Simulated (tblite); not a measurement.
## Run report: C₄H₉Ga, molecular dynamics (part 1 of 2)

System: C₄H₉Ga, SMILES C1C[CH2][GaH][CH2]1.
Method: GFN2-xTB Langevin dynamics, gas phase (tblite 0.8.0).

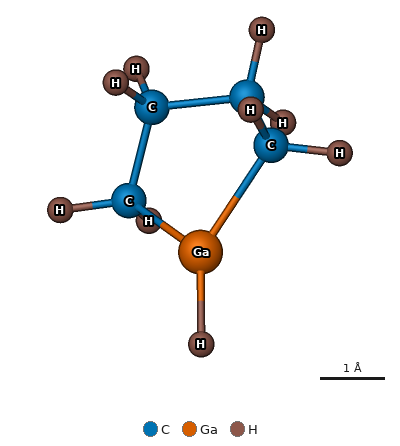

Figure 1. The input geometry (ball-and-stick view, seen at a tilt). Sticks mark near contacts.

**Input**
```
{"job": {"kind": "md", "xc": "GFN2-xTB", "basis": "xTB", "temperature": 200, "steps": 2000, "every": 50}, "charge": 0, "multiplicity": 1}
C      0.285854    -1.097680     0.314714
C     -1.033329    -0.515514    -0.233154
C     -1.209944     0.951361     0.188014
Ga     0.725824     1.568943    -0.083921
C      1.500158    -0.324470    -0.222753
H      0.341998    -2.157480     0.052997
H      0.264050    -1.024542     1.407542
H     -1.005691    -0.577865    -1.326495
H     -1.866621    -1.131934     0.114320
H     -1.532463     1.006029     1.233613
H     -1.978786     1.442248    -0.413902
H      1.401729     3.027860    -0.163187
H      1.710509    -0.626110    -1.254870
H      2.396034    -0.541320     0.364917
```

The first line tells a small driver script what to run in tblite; the rest is the geometry in Å.

Run as:
```bash
OMP_NUM_THREADS=1 python <driver script> task.json out
```

**Output**
```
t/fs     T/K      E/eV
    0.0   154.9   -388.99190
   25.0    96.3   -388.80927
   50.0   177.5   -388.82371
   75.0   151.2   -388.71854
  100.0    90.9   -388.60772
  125.0   172.6   -388.78460
  150.0   201.7   -388.82910
  175.0   133.6   -388.67983
  200.0   141.3   -388.62893
  225.0   193.6   -388.71108
  250.0   130.8   -388.68184
  275.0   164.8   -388.68499
  300.0   178.6   -388.80612
  325.0   160.4   -388.71896
  350.0   147.0   -388.55103
  375.0   223.2   -388.55654
  400.0   228.9   -388.65775
  425.0   335.2   -388.74795
  450.0   154.6   -388.50863
  475.0   259.6   -388.70026
  500.0   133.0   -388.51674
  525.0   187.5   -388.62774
  550.0   170.9   -388.70476
  575.0   183.5   -388.64480
  600.0   219.7   -388.67450
  625.0   232.9   -388.77430
  650.0   148.7   -388.65537
  675.0   121.3   -388.67467
  700.0   178.2   -388.69871
  725.0   121.7   -388.60272
  750.0   225.5   -388.67643
  775.0   257.0   -388.75513
  800.0   223.7   -388.66240
  825.0   154.2   -388.69744
  850.0   154.5   -388.74222
  875.0   161.6   -388.66949
  900.0   170.6   -388.75123
  925.0   147.9   -388.71482
  950.0   167.8   -388.71376
  975.0   141.3   -388.71100
 1000.0   168.4   -388.79638
```

**Trajectory as extended XYZ (Å, eV, eV/Å), 33 of the 41 frames kept, from step=0 to step=40**
```
14
Properties=species:S:1:pos:R:3:forces:R:3 step=0 time_fs=0.0 energy=-388.99190 temperature=154.9
C     0.2859   -1.0977    0.3147    0.0025  -0.0012   0.0013
C    -1.0333   -0.5155   -0.2332    0.0038   0.0024  -0.0013
C    -1.2099    0.9514    0.1880   -0.0006  -0.0011  -0.0017
Ga    0.7258    1.5689   -0.0839    0.0067   0.0037  -0.0025
C     1.5002   -0.3245   -0.2228   -0.0003  -0.0061   0.0000
H     0.3420   -2.1575    0.0530    0.0064  -0.0012   0.0001
H     0.2640   -1.0245    1.4075   -0.0027   0.0011  -0.0029
H    -1.0057   -0.5779   -1.3265    0.0010  -0.0011   0.0006
H    -1.8666   -1.1319    0.1143    0.0026   0.0036   0.0028
H    -1.5325    1.0060    1.2336   -0.0036  -0.0017  -0.0019
H    -1.9788    1.4422   -0.4139   -0.0044   0.0026   0.0036
H     1.4017    3.0279   -0.1632   -0.0015  -0.0021   0.0008
H     1.7105   -0.6261   -1.2549   -0.0033   0.0018   0.0016
H     2.3960   -0.5413    0.3649   -0.0065  -0.0008  -0.0005
14
Properties=species:S:1:pos:R:3:forces:R:3 step=1 time_fs=25.0 energy=-388.80927 temperature=96.3
C     0.2366   -1.1341    0.2825   -0.0264  -0.0748  -1.1712
C    -1.0800   -0.4653   -0.2360    0.5169  -1.5066  -0.4973
C    -1.2230    0.9467    0.1959   -0.4045   1.7016   0.0682
Ga    0.7151    1.5817   -0.0590    0.1764  -0.4658  -0.1667
C     1.4905   -0.3899   -0.2137   -0.6102   0.2417  -0.5790
H     0.2257   -2.2256    0.0505    0.0895   0.7359  -0.2073
H     0.2055   -1.0654    1.3310    0.0066   0.1201   1.5807
H    -1.0772   -0.5501   -1.3197    0.1009   0.1753  -0.3707
H    -1.8820   -1.1090    0.0908   -0.5251  -0.1426   0.3273
H    -1.5588    1.0251    1.2355   -0.0692  -0.0643  -0.0020
H    -1.9457    1.5531   -0.4190    0.4365  -0.6422   0.4015
H     1.2527    3.0944   -0.3045    0.0879  -0.0707   0.0482
H     1.7190   -0.6655   -1.2649   -0.0280   0.1196   0.4587
H     2.3525   -0.5974    0.4046    0.2487  -0.1273   0.1097
14
Properties=species:S:1:pos:R:3:forces:R:3 step=2 time_fs=50.0 energy=-388.82371 temperature=177.5
C     0.1501   -1.0968    0.2694   -0.3877  -0.3079   0.0785
C    -1.1626   -0.4445   -0.2519    0.8154  -0.5372  -0.1317
C    -1.2858    0.9849    0.2318   -0.0977   0.8707  -0.0704
Ga    0.7099    1.5627   -0.0724   -0.1364   0.0229   0.1605
C     1.4032   -0.3619   -0.2146   -0.1449  -0.5765  -0.6793
H     0.1519   -2.1666    0.0219    0.0883   0.1601  -0.4402
H     0.0684   -1.1137    1.3419    0.1767   0.3800   0.7894
H    -1.1486   -0.5273   -1.3346    0.1620   0.4645  -0.4335
H    -1.9578   -1.1060    0.0241   -0.7733  -0.1726   0.6188
H    -1.5549    1.0829    1.3024    0.0732  -0.3128  -0.3771
H    -2.0430    1.5617   -0.3341    0.2641  -0.2724   0.1546
H     1.5713    2.9639    0.0963   -0.1895  -0.2009  -0.0847
H     1.6088   -0.7747   -1.2262    0.1078   0.5036   0.2785
H     2.2758   -0.5960    0.3937    0.0421  -0.0216   0.1365
14
Properties=species:S:1:pos:R:3:forces:R:3 step=4 time_fs=100.0 energy=-388.60772 temperature=90.9
C     0.1123   -1.0985    0.2991    1.1663   1.7818   1.6162
C    -1.1769   -0.3693   -0.1947    0.4959  -1.2373  -1.4180
C    -1.2033    1.0957    0.2161   -0.4732  -0.3487   0.2443
Ga    0.7261    1.5410   -0.1099    0.6947  -0.0534  -0.2310
C     1.3889   -0.4688   -0.3506   -0.3310   0.5746   0.2713
H     0.0339   -2.1376    0.1446   -0.0922  -1.1794  -0.4025
H     0.2997   -0.9614    1.4360   -0.7259  -0.0570  -1.3671
H    -1.1074   -0.5490   -1.3293   -0.2911   0.6698   1.1748
H    -2.0865   -0.9022    0.1246    0.3572   0.0715   0.0939
H    -1.6633    1.1172    1.2036    0.2909   0.2495   0.3452
H    -1.8724    1.6829   -0.3963   -0.2814   0.1620  -0.4720
H     1.4051    3.0746   -0.2200   -0.0945  -0.4165   0.0236
H     1.6364   -0.8344   -1.3504   -0.3843   0.0435  -0.0305
H     2.3125   -0.5909    0.2344   -0.3313  -0.2603   0.1519
14
Properties=species:S:1:pos:R:3:forces:R:3 step=5 time_fs=125.0 energy=-388.78460 temperature=172.6
C     0.1178   -1.1327    0.2943    0.1935   0.5550   0.9374
C    -1.1918   -0.4206   -0.1704    0.3051  -1.4740  -1.1876
C    -1.2624    1.0346    0.1849    0.6050   0.7788  -0.1469
Ga    0.7695    1.5263   -0.1244   -0.2564   0.5218   0.1302
C     1.3431   -0.4068   -0.2341    0.2798   0.1146  -0.3558
H     0.1571   -2.1786    0.0037   -0.3841  -0.1218  -0.1247
H     0.2232   -1.0971    1.4091   -0.5169  -0.0601  -0.5838
H    -1.2304   -0.5449   -1.3125   -0.0131   0.1666   1.3220
H    -2.0313   -0.9818    0.2513   -0.0436   0.0309  -0.1027
H    -1.5276    1.1925    1.2208   -0.0539  -0.0833   0.5040
H    -2.0205    1.5441   -0.4021   -0.0275   0.1562  -0.2231
H     1.7196    2.8996   -0.3305   -0.3334  -0.3065   0.0662
H     1.4555   -0.5869   -1.2986    0.0234  -0.2722  -0.5042
H     2.2574   -0.7684    0.2188    0.2221  -0.0058   0.2688
14
Properties=species:S:1:pos:R:3:forces:R:3 step=6 time_fs=150.0 energy=-388.82910 temperature=201.7
C     0.0774   -1.1377    0.3352    0.6506  -0.9331  -1.2427
C    -1.2188   -0.4878   -0.1566    0.1751   0.3111   0.3780
C    -1.1944    0.9989    0.2043    0.0017   0.8787  -1.1100
Ga    0.7879    1.5133   -0.1787   -0.2675  -0.2997  -0.1264
C     1.3432   -0.4596   -0.2207    0.5279  -0.1730   0.5304
H     0.1486   -2.2194    0.0163   -0.4642   0.8509   0.5431
H     0.0921   -1.0570    1.4038   -0.0082  -0.1657   0.6609
H    -1.3537   -0.6216   -1.2308    0.1169   0.0295  -0.0224
H    -2.0322   -0.9775    0.3606   -0.4121  -0.2160   0.0233
H    -1.3517    1.2154    1.2482   -0.3519  -0.2601   0.5457
H    -1.9505    1.5723   -0.3741    0.2687  -0.2825   0.3134
H     1.5711    2.8905   -0.4759   -0.0114  -0.0270   0.0477
H     1.5609   -0.8253   -1.2201   -0.0403  -0.0120  -0.3257
H     2.1975   -0.7911    0.4029   -0.1852   0.2990  -0.2153
14
Properties=species:S:1:pos:R:3:forces:R:3 step=8 time_fs=200.0 energy=-388.62893 temperature=141.3
C     0.1376   -1.1797    0.3867    0.8578   0.1312   0.6888
C    -1.0540   -0.3928   -0.1159   -2.0823  -1.4519   1.2915
C    -1.1165    1.0407    0.3048   -0.2674   1.3666   1.2416
Ga    0.7653    1.4242   -0.2910    0.6871   0.1139   0.2868
C     1.4072   -0.5197   -0.1462    0.6685  -0.3393  -0.7162
H     0.1106   -2.2535    0.0738   -0.2713   0.7763   0.5932
H     0.1960   -1.0257    1.4906   -0.3722  -0.6863  -0.5213
H    -1.1554   -0.4419   -1.1667    0.2245  -0.1941  -1.4118
H    -1.9758   -0.8769    0.2830    0.3107  -0.1428  -0.1674
H    -1.2457    1.1425    1.4481    0.0680  -0.1163  -1.4452
H    -1.9737    1.5350   -0.1941    0.3676  -0.0796   0.3584
H     1.7200    2.6728   -0.5509    0.0012   0.1958  -0.0972
H     1.5974   -0.9659   -1.1446    0.2160   0.2604   0.2136
H     2.2945   -0.7562    0.4787   -0.4082   0.1660  -0.3149
14
Properties=species:S:1:pos:R:3:forces:R:3 step=9 time_fs=225.0 energy=-388.71108 temperature=193.6
C     0.1611   -1.1614    0.3724    0.3965   1.9968   0.7040
C    -1.1513   -0.4655   -0.1199   -0.1582  -0.8339  -0.2592
C    -1.1737    0.9994    0.2955    1.0383  -0.3067   0.5932
Ga    0.7553    1.3753   -0.3252   -0.0469  -0.1145  -0.0136
C     1.4504   -0.5603   -0.2683   -1.3255   0.2211  -0.7421
H     0.1084   -2.1947    0.1842   -0.1535  -1.2712   0.1228
H     0.3419   -0.9006    1.4467   -0.7412  -0.6789  -0.4468
H    -1.1503   -0.6026   -1.2043    0.0347   0.3095  -0.2858
H    -2.0753   -0.9924    0.2019    0.6220   0.0574   0.2980
H    -1.2611    0.9853    1.3968   -0.1497   0.3640  -0.2666
H    -1.9456    1.6046   -0.1403   -0.5009   0.0795  -0.1796
H     1.4293    2.6807   -0.9096    0.1435   0.2653  -0.0542
H     1.6976   -1.0385   -1.2226   -0.0648   0.0916   0.0029
H     2.2565   -0.7183    0.4025    0.9056  -0.1800   0.5269
14
Properties=species:S:1:pos:R:3:forces:R:3 step=10 time_fs=250.0 energy=-388.68184 temperature=130.8
C     0.1772   -1.2376    0.3546   -0.4186   0.3248   0.0879
C    -1.1799   -0.5822   -0.0769    1.5084   0.0353  -1.4173
C    -1.1654    0.9064    0.2808    1.2263  -0.7482  -0.8191
Ga    0.7572    1.3499   -0.3181   -0.5062  -0.2188   0.4606
C     1.3761   -0.5828   -0.3463   -0.5848  -0.2197  -0.7876
H     0.1041   -2.2826    0.0848    0.1317  -0.3862   0.1478
H     0.3571   -1.1372    1.4326   -0.4123  -0.0921  -0.0653
H    -1.2302   -0.7749   -1.1975    0.1054   0.6035   0.8443
H    -2.0318   -1.0863    0.2932   -0.7144  -0.6368   0.8612
H    -1.4991    1.0334    1.2697   -0.2910   0.2095   1.3500
H    -1.8118    1.4480   -0.3502   -1.0931   0.7227  -0.8217
H     1.0764    2.7678   -0.8774    0.3477   0.3777  -0.1816
H     1.3640   -0.9085   -1.4036    0.1853   0.0440   0.1458
H     2.2925   -0.9242    0.0964    0.5156  -0.0156   0.1949
14
Properties=species:S:1:pos:R:3:forces:R:3 step=11 time_fs=275.0 energy=-388.68499 temperature=164.8
C     0.1812   -1.2952    0.3015   -0.6868  -0.3064  -0.1219
C    -1.1694   -0.6600   -0.0817    0.0796  -0.1121  -1.3572
C    -1.1701    0.8522    0.1954   -0.4710  -0.2542  -0.5022
Ga    0.7269    1.3350   -0.2988    0.3081  -0.5723  -0.6837
C     1.3210   -0.6620   -0.4376    1.2949   0.2410   0.2407
H     0.0803   -2.3912    0.2173    0.2765   0.2997  -0.1914
H     0.3573   -1.0611    1.3352   -0.1882  -0.0395   0.8617
H    -1.4821   -0.9041   -1.1550    0.8719   0.5454   0.9162
H    -1.8990   -1.1900    0.4720   -0.9943  -0.2584   0.9479
H    -1.2801    1.0423    1.2408   -0.0177  -0.1127   1.1472
H    -2.0601    1.3076   -0.2264   -0.0118   0.2406  -0.4844
H     1.5651    2.5851   -0.8303   -0.0169   0.1897   0.1076
H     1.4070   -1.0669   -1.4351    0.0717   0.0011  -0.4809
H     2.2855   -0.8941    0.0862   -0.5160   0.1381  -0.3998
14
Properties=species:S:1:pos:R:3:forces:R:3 step=12 time_fs=300.0 energy=-388.80612 temperature=178.6
C     0.1266   -1.3122    0.3416   -0.0057  -0.8134  -1.1716
C    -1.2229   -0.6588   -0.0892    0.2056  -0.4875   0.7740
C    -1.2044    0.8424    0.1791   -1.6253   0.8501  -0.4730
Ga    0.7097    1.2892   -0.3052    0.3617   0.0128  -0.0683
C     1.3219   -0.6630   -0.4166    0.2815  -0.0407   0.7157
H     0.0336   -2.4048    0.0985    0.2491   0.7223   0.1568
H     0.2252   -1.2445    1.4171    0.1306   0.2486   0.2631
H    -1.4257   -0.8262   -1.1454    0.2960  -0.0544  -0.1883
H    -2.0160   -1.2108    0.4517    0.1610   0.4426  -0.0452
H    -1.3887    1.1207    1.2316   -0.0022  -0.3543  -0.1243
H    -2.0771    1.3069   -0.4005    1.0788  -0.2909   0.6036
H     1.6211    2.6354   -0.2974   -0.1601  -0.0654  -0.0431
H     1.3617   -1.0469   -1.4227   -0.1612  -0.1664  -0.5563
H     2.3422   -0.8767   -0.0104   -0.8098  -0.0033   0.1567
14
Properties=species:S:1:pos:R:3:forces:R:3 step=14 time_fs=350.0 energy=-388.55103 temperature=147.0
C     0.1120   -1.3351    0.3979    0.1202   1.3755   1.5134
C    -1.2004   -0.7378   -0.0905   -1.2220   0.3609   1.2066
C    -1.2071    0.8359    0.0851   -1.0823  -1.1098   2.1109
Ga    0.7133    1.2284   -0.2588    0.4978  -0.3788  -0.0071
C     1.3084   -0.7357   -0.3286    0.1902   0.2339  -0.4800
H     0.0912   -2.3906    0.4542   -0.1054  -1.2458  -0.5652
H     0.2197   -1.0538    1.5208   -0.1534  -0.0207  -1.3680
H    -1.3987   -0.9586   -1.1226    0.0805  -0.3445  -0.5128
H    -2.0101   -1.2383    0.5480    0.6718   0.8066  -0.9398
H    -1.6147    0.9821    1.1554    0.8228   0.1902  -1.1281
H    -1.9388    1.3444   -0.5208   -0.3089  -0.0383  -0.5240
H     1.5957    2.4853   -0.5647    0.0568   0.3715  -0.0316
H     1.4557   -1.0477   -1.4001   -0.2542  -0.2047   0.9368
H     2.1633   -1.0252    0.2639    0.6861   0.0040  -0.2112
14
Properties=species:S:1:pos:R:3:forces:R:3 step=15 time_fs=375.0 energy=-388.55654 temperature=223.2
C     0.1168   -1.3365    0.4773   -0.4140  -0.4065   0.9543
C    -1.2166   -0.7487   -0.0817    1.5302   0.1561  -1.5092
C    -1.3273    0.7570    0.0286    1.3880   0.3366   2.6254
Ga    0.7695    1.2181   -0.2700   -1.2707  -0.4938   0.0035
C     1.3067   -0.7522   -0.2771    0.0486  -0.2786  -0.2612
H     0.1346   -2.4274    0.3440   -0.3231   0.0877  -0.1820
H     0.1893   -1.2385    1.6139   -0.1014   0.4689  -1.2345
H    -1.1496   -0.8163   -1.1973   -0.2415  -0.9881   0.6035
H    -2.0252   -1.3053    0.3230   -0.8296  -0.3172   0.1939
H    -1.6294    1.0174    1.0834    0.2650   0.0385  -0.5738
H    -2.0841    1.1481   -0.5869   -0.7556   0.5000  -0.9592
H     1.4459    2.5839   -0.5871    0.2830   0.4243  -0.0427
H     1.2171   -1.1527   -1.3237    0.3965   0.2961   0.6580
H     2.2326   -1.1122    0.1851    0.0245   0.1761  -0.2759
14
Properties=species:S:1:pos:R:3:forces:R:3 step=16 time_fs=400.0 energy=-388.65775 temperature=228.9
C     0.1440   -1.3279    0.5158   -0.6764  -1.0948   0.6363
C    -1.1923   -0.7442   -0.1104    2.5073   0.1942  -1.0838
C    -1.1640    0.7514    0.0494   -0.0992   1.0056   0.3666
Ga    0.7892    1.2065   -0.2838   -0.0274  -0.7606   0.0716
C     1.3609   -0.7915   -0.2076   -0.0600   0.2846  -0.5774
H     0.1636   -2.4785    0.5796   -0.3119   1.4475  -0.4874
H     0.1466   -1.0195    1.5812    0.0266   0.1057  -0.3468
H    -1.2087   -0.8957   -1.1965    0.0438  -0.6477   0.1431
H    -1.9918   -1.2026    0.3598   -1.6277  -0.8480   0.7396
H    -1.5543    1.0112    1.0222   -0.0880   0.3011   0.5239
H    -1.7561    1.3253   -0.6648   -0.4049  -0.2848  -0.2103
H     1.4783    2.5932   -0.4652    0.2534   0.3863  -0.0828
H     1.4187   -1.3112   -1.1803    0.3003   0.2612   0.2416
H     2.2866   -0.9087    0.3457    0.1642  -0.3502   0.0656
14
Properties=species:S:1:pos:R:3:forces:R:3 step=18 time_fs=450.0 energy=-388.50863 temperature=154.6
C     0.1983   -1.2521    0.6045    1.7297   0.1648  -0.8156
C    -1.0617   -0.6707    0.0755   -2.0853   1.1911  -0.5763
C    -1.1528    0.8868    0.0579    0.2857  -0.3635  -1.9112
Ga    0.8564    1.2313   -0.3091   -0.3745   0.1208   0.4141
C     1.5209   -0.6708   -0.0538   -1.0396   0.1621   0.6754
H     0.1885   -2.2748    0.3419   -0.1139  -1.4542  -0.0947
H     0.2855   -1.1974    1.6480    0.0576   0.3695   1.5965
H    -1.0325   -0.9351   -0.9636   -0.4120  -0.3869  -0.8585
H    -2.0179   -1.0930    0.5203    1.2113   0.1626  -0.2403
H    -1.5184    1.2429    0.9789   -0.4837   0.5891   1.0585
H    -1.8483    1.2633   -0.7920    0.8367  -0.6362   1.2831
H     1.5178    2.6518   -0.4418    0.2491   0.2448  -0.1326
H     1.6966   -1.1164   -1.0169   -0.0861  -0.3985  -0.6092
H     2.3618   -0.9603    0.5648    0.2250   0.2345   0.2107
14
Properties=species:S:1:pos:R:3:forces:R:3 step=19 time_fs=475.0 energy=-388.70026 temperature=259.6
C     0.2325   -1.2404    0.6710    1.2685   0.2414   0.4251
C    -1.0346   -0.6862    0.0207   -1.4223   1.0570   1.3192
C    -1.0670    0.8935    0.0853   -0.4338  -0.2240  -0.0391
Ga    0.8683    1.2489   -0.2960    0.3189  -0.2426   0.0036
C     1.5092   -0.6648   -0.0157   -0.3383   0.3657  -0.0201
H     0.2851   -2.3429    0.6713   -0.3518   0.4016   0.0511
H     0.3142   -0.8620    1.7211   -0.4469  -0.4501  -0.5132
H    -1.2207   -1.0718   -0.9686    0.4034   0.0257  -0.4926
H    -1.9544   -0.9485    0.6003    0.7251  -0.4658  -0.1770
H    -1.4327    1.2183    1.1021    0.2142  -0.2334  -0.9778
H    -1.7314    1.3060   -0.7067    0.0885  -0.2419   0.6147
H     1.7641    2.4327   -0.7805    0.1323   0.4237  -0.1046
H     1.7283   -1.1648   -0.9498    0.0103  -0.3311  -0.3055
H     2.4221   -0.7105    0.5841   -0.1678  -0.3263   0.2163
14
Properties=species:S:1:pos:R:3:forces:R:3 step=20 time_fs=500.0 energy=-388.51674 temperature=133.0
C     0.2102   -1.1998    0.7158   -0.1112  -1.8316   1.3187
C    -1.0502   -0.6504    0.0222   -0.3150   0.4632   0.0839
C    -1.1220    0.8888    0.1853    1.9378  -0.4437   2.2713
Ga    0.8915    1.2813   -0.2810   -0.5635  -0.5836  -0.1012
C     1.4551   -0.7127    0.0798    0.9548   1.2007  -1.6341
H     0.2380   -2.3408    0.6353   -0.4501   1.1367   0.3682
H     0.2859   -0.9287    1.8144   -0.7194  -0.2726  -0.9903
H    -1.0912   -0.8841   -1.0764    0.4814   0.0691   0.8106
H    -1.9620   -1.0931    0.4329    0.1565  -0.1670   0.2303
H    -1.2727    1.2128    1.2981    0.0554  -0.7323  -1.4794
H    -1.9258    1.2339   -0.3581   -1.5501   1.0419  -1.1678
H     1.5894    2.4591   -1.0989    0.1370   0.2118   0.0062
H     1.5360   -1.2263   -0.8906    0.2815   0.1851  -0.0579
H     2.4182   -0.8273    0.5816   -0.2952  -0.2776   0.3416
```

Timing: the tblite run behind this (14 atoms in its input) took 27 s (wall time) on one thread of Intel Xeon at 2.5 GHz, with a peak memory of 0.18 GiB. The host was shared with other jobs, which can slow a run.
